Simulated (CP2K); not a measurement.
# Dimethyl carbonate: bond lengths and angles

Dimethyl carbonate (C₃H₆O₃), its geometry optimised with PBE in CP2K. Hydrogen atoms carry no label.

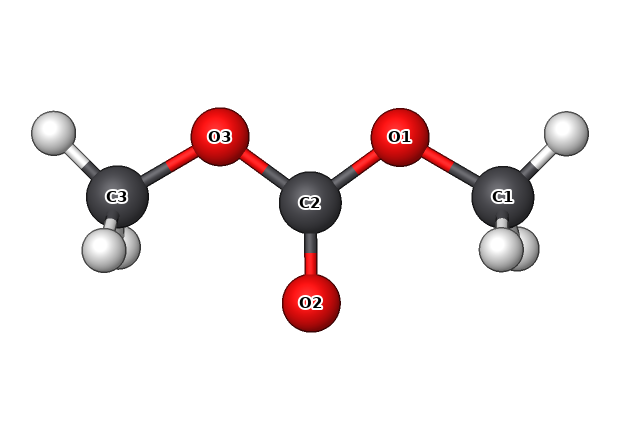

All atoms other than hydrogen lie in one plane, to within 0.02 Å. Among the bonds without hydrogen the shortest is a C–O bond with 1.218 Å, the longest an O–C bond with 1.449 Å.

```
 bond  length (Å)
C1–O1       1.448
O1–C2       1.350
C2–O2       1.218
C2–O3       1.357
O3–C3       1.449
```

| angle | degrees |
| --- | --- |
| C1–O1–C2 | 113.9 |
| O1–C2–O2 | 125.4 |
| O1–C2–O3 | 107.9 |
| O2–C2–O3 | 126.6 |
| C2–O3–C3 | 113.6 |

The run (CP2K, relaxation, PBE, C3H6O3, 12 atoms, basis TZV2P-MOLOPT) took 4.2 min on 4 threads of Arm Neoverse V1, shared host.
